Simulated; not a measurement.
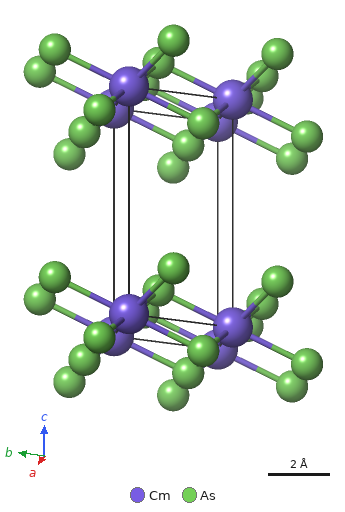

Solid CmAs$_{2}$ (built on the CdI2 type), before the relaxation. A ball-and-stick model of the cell of the calculation, seen from a free direction.

Case: volume 39.691 Å^3/atom.

All numbers below come from an electronic-structure code, DFT PBEsol, scalar-relativistic, plane waves, PAW.

Input
```yaml
crystal:
  lattice:
    - [4.2541962752, 0.0, 0.0]
    - [-2.1270981376, 3.684242047, 0.0]
    - [0.0, 0.0, 7.5970150166]
  atoms:
    - { symbol: Cm, position: [0.0, 0.0, 0.0], spin: 6.76 }
    - { symbol: As, position: [0.3333333333, 0.6666666667, 0.1554150635] }
    - { symbol: As, position: [0.6666666667, 0.3333333333, 0.8445849365] }
basis:
  ecutwfc: 420
  ecutrho_ratio: 4
kpoints:
  mp_grid: { grid: [8, 8, 4] }
hamiltonian:
  xc: pbesol
scf:
  occupations: { method: gaussian, width: 0.05 }
output:
  forces: true
  stress: true
  eigenvalues: true
  populations: true
magnetization:
  spin_polarized: true
relax:
  f_tol: 0.04
  max_steps: 40
  cell: { stress_tol: 0.4, fix: [volume] }
```

Run as
```bash
dft run input.yaml --threads 4 --pin off --max-ram 4096MiB --backend cpu --events-out ev --progress --plain --runs-dir out
```

Q: Where does the relaxation end?

A: The energy falls by 34.6 meV per cell of the calculation in 4 accepted moves (5 points after the start). The largest force component goes from 0.34 to 0.025 eV/Å. Pressure: 1.64 GPa at the start and 0.00 GPa at the end. The SCF was repeated once at an unchanged geometry on a basis and grid sized afresh for the cell, which shifted the energy by less than 0.05 meV per cell of the calculation at most. The largest moves relative to the cell, 0.059 Å, are those of As2 and As3. As2 goes along +c. Cm stays in place. The drawn cell changes at constant volume: a = b 4.254 → 4.320 Å (+1.6 %), c 7.597 → 7.366 Å (−3.0 %). Some distances before and after: Cm1–As2 2.725 → 2.770 Å. The space group stays P-3m1 (No. 164). The run may lie on a higher electronic state than the lowest, so the end point isn't shown to be the ground-state structure. The run took 64 s on 4 threads of Arm Neoverse N1, on a shared host, peak memory 0.6 GiB.

Final geometry:

```xyz
3
Lattice="4.3203 0.0000 0.0000 -2.1602 3.7415 0.0000 0.0000 0.0000 7.3663" Properties=species:S:1:pos:R:3 pbc="T T T"
Cm    4.3203    0.0000    0.0000
As    0.0000    2.4943    1.2040
As    2.1602    1.2472    6.1623
```

The end point in the same view:

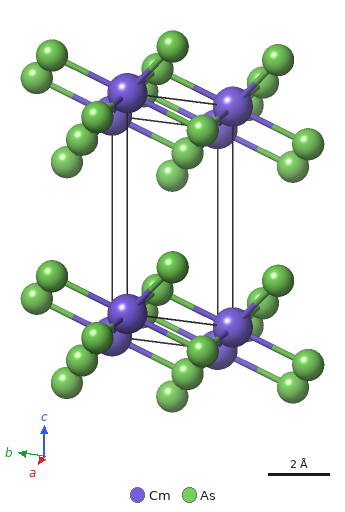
